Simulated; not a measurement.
# NaB2: one candidate of a structure search, part 3 of 3

Aim: relax a trial structure of NaB2 and see where it ends.

DFT PBE, scalar-relativistic, plane waves, PAW.

## 4. Full relaxation

The end of the coarse run is made exact in the group found at a tolerance of 0.06 Å and reduced to its primitive cell.

The input, input.yaml:

```yaml
crystal:
  lattice:
    - [0.0, 2.8116490172, 2.8116490172]
    - [2.8116490172, 0.0, 2.8116490172]
    - [2.8116490172, 2.8116490172, 0.0]
  atoms:
    - { symbol: Na, position: [0.0, 0.0, 0.0] }
    - { symbol: B, position: [0.25, 0.25, 0.25] }
    - { symbol: B, position: [0.75, 0.75, 0.75] }
basis:
  ecutwfc: 420
kpoints:
  mp_grid: { grid: [14, 14, 14] }
hamiltonian:
  xc: pbe
scf:
  occupations: { method: gaussian, width: 0.1 }
output:
  forces: true
  stress: true
  eigenvalues: true
  write_density: true
  write_potential: true
  elf: true
  volumetric_format: npy
relax:
  adjacent_minimum: "off"
  f_tol: 0.01
  max_steps: 80
  cell: { stress_tol: 0.05 }
```

Run with:

```bash
$ dft run input.yaml --threads 1 --pin off --max-ram 2560MiB --backend cpu --events-out ev --progress --plain --runs-dir out
```

Standard output, shortened:

```text
Warning: RAYON_NUM_THREADS=1 ignored (pool sized by the plan → 1); use --threads N
[...]
Pseudopotentials: kind: paw
Pseudopotential: Na, paw, valence charge 9, recommended cutoff 420 eV (normal), Na.paw
Pseudopotential: B, paw, valence charge 3, recommended cutoff 420 eV (normal), B.paw
Functional definition: PBE
[...]
Crystal: 3 atoms, lattice volume = 44.454 Å³
[...]
  cell:  # Å, volume = 44.5048 Å³
    - [1.2738430082238976e-35, 2.8127150001799, 2.8127150001799]
    - [2.8127150001799, -3.9807594006996804e-36, 2.8127150001799]
    - [2.8127150001799, 2.8127150001799, -1.0349974441819169e-35]
  atoms:
    - { symbol: Na, position: [-1.6113734044755662e-35, 1.5162369673109572e-35, 1.861106552032665e-35] }
    - { symbol: B, position: [0.24999999999999997, 0.24999999999999997, 0.24999999999999997] }
    - { symbol: B, position: [0.7499999999999998, 0.7499999999999998, 0.7499999999999998] }
```

It took 8.4 s on 1 thread of Arm Neoverse V2, shared host; peak memory 0.34 GiB.

Relaxation path:

```csv
step,energy from step 1 (eV/cell),largest force component (eV/Å),pressure (GPa),volume (Å³)
1,0.0000,0.0000,0.08,44.45
2,0.0000,0.0000,0.04,44.50
3,0.0000,0.0000,0.04,44.50
```

Step 1 is the start. Step 3 repeats the geometry before it on a plane-wave basis chosen anew for that cell, so its energy need not be comparable with the rows above.

Lengths and angles in the start's conventional setting:

|  | before | after | change |
| --- | --- | --- | --- |
| a (Å) | 5.623 | 5.625 | 0.0 % |
| b (Å) | 5.623 | 5.625 | 0.0 % |
| c (Å) | 5.623 | 5.625 | 0.0 % |
| volume (Å³/atom) | 14.82 | 14.83 | +0.1 % |
| shortest distance (Å) | 2.435 | 2.436 | 0.0 % |
| space group (0.01 Å) | Fm-3m | Fm-3m | same |

Forces and stress were held to the start's 48 operations: a distortion of lower symmetry was not tested.

The maps below are laid out on this run's own conventional cell (a, b, c = 5.625, 5.625, 5.625 Å).

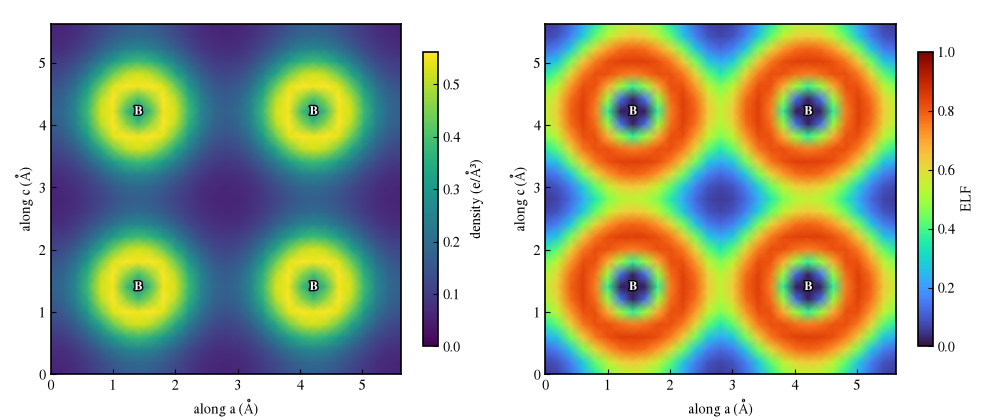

Density (left) and ELF (right) in a lattice plane of the grid's cell (edges 5.63 and 5.63 Å, at 0.250 of the third edge), which holds B. Only atoms in the plane are labelled. Both are smooth fields of the valence electrons: close to the nuclei they are not physical.

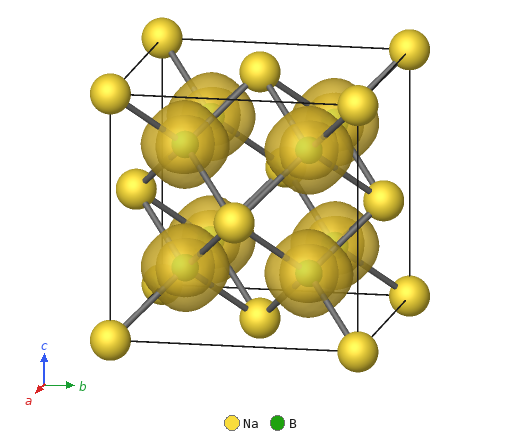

Surface of ELF = 0.79, drawn in one cell.

Outside the cores ELF peaks at 0.85 in the shell around B, 0.8 Å from B.

## 5. Outcome

The summary covers parts 1 to 3. Changes of volume or cell count from the first structure of part 1.

| quantity | value |
| --- | --- |
| symmetry at the end (tolerance 0.05 Å) | space group Fm-3m (No. 225) |
| conventional cell | a = 5.625 Å, b = 5.625 Å, c = 5.625 Å, α = 90.00°, β = 90.00°, γ = 90.00° |
| volume | 14.83 Å³/atom |
| energy over the elements | +2.50 eV/atom |
| gap on the mesh | none (metal) |

The space group Fm-3m (No. 225) is kept, and the volume per atom grows by 38.5 % from the first guess. With a positive formation energy it can't be a ground state. No finished test with a distortion of lower symmetry is shown, so the end may be a saddle point.
